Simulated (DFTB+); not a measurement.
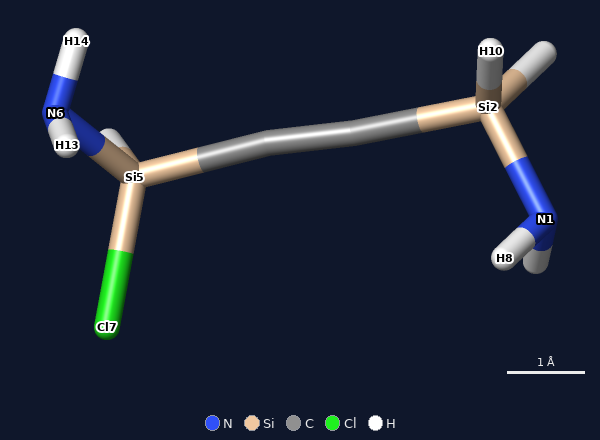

**Figure 1.** The input geometry (stick view, seen at a tilt; atoms are numbered from 1 in the order of the input). Bond lengths as drawn: Cl–Si 2.02 Å, C–C 1.17 Å, C–Si 1.87 to 1.88 Å, H–N 0.97 to 1.08 Å, H–Si 1.46 to 1.49 Å and N–Si 1.68 to 1.70 Å.

# Energy and gradient calculation, with input and output: C2H7ClN2Si2

The run: energy and gradient calculation of C2H7ClN2Si2, SMILES N[SiH2]C#C[SiH](N)Cl. Method and program: GFN2-xTB, R-SCC, dispersion built in, COSMO solvent ch2cl2 (DFTB+ 25.1).

The geometry: force field.

**Output**
```
|  DFTB+ development version (commit: a23bfb2)

Reading input file 'dftb_in.hsd'
Parser version: 14

--------------------------------------------------------------------------------

Processed input in HSD format written to 'dftb_pin.hsd'

Starting initialization...
--------------------------------------------------------------------------------
OpenMP threads:              1
Chosen random seed:          486144271
Current stacksize:           unlimited
Mode:                        Static calculation
Self consistent charges:     Yes
SCC-tolerance:                 0.100000E-04
Max. scc iterations:                    100
Shell resolved Hubbard:      Yes
Spin polarisation:           No
Nr. of up electrons:            20.000000
Nr. of down electrons:          20.000000
Periodic boundaries:         No
Electronic solver:           Relatively robust
Mixer:                       Broyden mixer
Mixing parameter:                  0.200000
Nr. of chrg. vec. in memory:            100
Max. SCC-cycles:                        100
tblite library version:      0.3.0
-> parametrization:          GFN2-xTB
-> repulsion:                Yes
-> dispersion:               Yes
-> halogen bonding:          No
-> electrostatics:           Yes
   -> isotropic:             Yes
   -> anisotropic:           Yes
   -> third-order:           Yes
Electronic temperature:              0.950045E-03 H      0.258520E-01 eV
Initial charges:             Set automatically (system chrg:   0.000E+00)
Included shells:             N:  s, p
                            Si:  s, p, d
                             C:  s, p
                            Cl:  s, p, d
                             H:  s
Solvation:                   conductor like screening model
Dielectric constant:           7.000000E+00
Free energy shift:             0.000000E+00 H      0.000000E+00 eV
Grid points:                   2.716000E+03 total           194 per atom
Solver:                      domain decomposition
SASA model:                  No
Solvated fields rescaled:    Yes
Extra options:
                             Mulliken analysis
                             Force calculation
Force type                   original

--------------------------------------------------------------------------------

***  Geometry step: 0

 iSCC Total electronic   Diff electronic      SCC error
    1   -0.21617333E+02    0.00000000E+00    0.13936733E+01
    2   -0.21919709E+02   -0.21617333E+02    0.87182087E+00
    3   -0.21972079E+02   -0.30237635E+00    0.39095485E+00
    4   -0.21966278E+02   -0.52369926E-01    0.37021519E+00
    5   -0.21970614E+02    0.58005662E-02    0.31642718E+00
    6   -0.21984591E+02   -0.43359176E-02    0.20339774E+00
    7   -0.21993874E+02   -0.13976322E-01    0.60659097E-01
    8   -0.21994830E+02   -0.92837396E-02    0.31139325E-01
    9   -0.21995133E+02   -0.95520766E-03    0.29706966E-01
   10   -0.21995250E+02   -0.30378883E-03    0.17026638E-01
   11   -0.21995436E+02   -0.11635544E-03    0.13652328E-01
   12   -0.21995472E+02   -0.18596944E-03    0.73918222E-02
   13   -0.21995517E+02   -0.36175443E-04    0.31412117E-02
   14   -0.21995532E+02   -0.44924922E-04    0.13250159E-02
   15   -0.21995563E+02   -0.15277477E-04    0.17229394E-02
   16   -0.21995566E+02   -0.30491095E-04    0.72078618E-03
   17   -0.21995564E+02   -0.29791554E-05    0.53584941E-03
   18   -0.21995564E+02    0.19352896E-05    0.46724453E-03
   19   -0.21995562E+02    0.99922357E-07    0.88598121E-04
   20   -0.21995562E+02    0.15463681E-05    0.29625294E-04
   21   -0.21995562E+02   -0.11422905E-06    0.21582098E-04
   22   -0.21995562E+02   -0.53140070E-08    0.20753244E-04
   23   -0.21995562E+02    0.87050633E-07    0.10724913E-04
   24   -0.21995562E+02   -0.48544624E-07    0.27056895E-05

Total Energy:                      -21.6944326716 H         -590.3355 eV
Extrapolated to 0K:                -21.6944326716 H         -590.3355 eV
Total Mermin free energy:          -21.6944326716 H         -590.3355 eV
Force related energy:              -21.6944326716 H         -590.3355 eV

Cavity information written to dftbp.cosmo

--------------------------------------------------------------------------------
--------------------------------------------------------------------------------
SCC                                    +       0.61 ( 97.4%)       0.61 ( 97.3%)
Post-SCC processing                    +       0.01 (  1.6%)       0.01 (  1.6%)
--------------------------------------------------------------------------------
Missing                                +       0.01 (  1.0%)       0.01 (  1.1%)
Total                                  =       0.63 (100.0%)       0.63 (100.0%)
--------------------------------------------------------------------------------
```

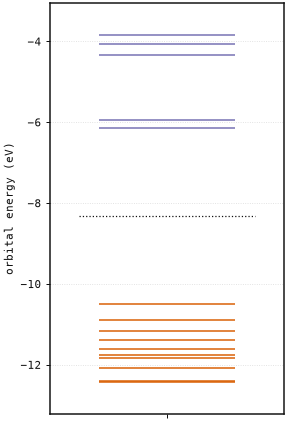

**Figure 2.** Orbital energies near the frontier; the dotted line parts filled from empty levels, and levels within 0.02 eV of each other stand side by side. Highest filled −10.50 eV, lowest empty −6.16 eV, 4.34 eV apart.

The run was set up as follows.

**The input (dftb_in.hsd)**
```
# GFN2-XTB energy and gradient
Geometry = xyzFormat {
  <<< "mol.xyz"
}
Hamiltonian = xTB {
  Method = "GFN2-xTB"
  Solvation = Cosmo {
    Solvent = fromName {
      "ch2cl2"
    }
    RadiiScaling = {
      N = 1.1
      Si = 1.1
      C = 1.1
      Cl = 1.1
      H = 1.1
    }
    AngularGrid = 194
    FreeEnergyShift [kcal/mol] = 0.0
    Solver = DomainDecomposition {
      MaxMoment = 10
      Accuracy = 1e-08
    }
  }
}
Analysis = {
  PrintForces = Yes
}
Options = {
  WriteResultsTag = Yes
}
ParserOptions = {
  ParserVersion = 14
}
```

**File mol.xyz**
```
14

N     -0.055200    -1.689200    -2.866000
Si     1.126500    -0.774500    -2.103600
C      0.347200     0.044900    -0.615300
C     -0.055700     0.567200     0.355300
Si    -0.918200     1.324700     1.841400
N     -0.021600     0.878900     3.219600
Cl    -2.798700     0.634300     2.060200
H     -0.460500    -2.286100    -2.219200
H     -0.851900    -0.984100    -3.067300
H      2.180500    -1.737400    -1.694500
H      1.621600     0.231200    -3.043300
H     -0.912200     2.815300     1.809500
H     -0.148200    -0.119400     3.297200
H      0.933400     1.065000     3.054600
```

Launch command:
```bash
dftb+ > dftb.out
```

**Results in brief**

- outcome: converged
- total energy: −21.694433 hartree
- solvation energy: −0.010828 hartree
- basis functions: 50
- largest force: 4.738 eV/Å
- HOMO: −10.50 eV
- LUMO: −6.16 eV
- dipole moment: 2.45 D
- hardware: 1 thread of Intel Xeon (Granite Rapids), 160 GiB of memory available, shared host
- wall time: 0.66 s
- peak memory: 0.071 GiB

**Notes**

Settings chosen away from the usual ones: angular_grid.
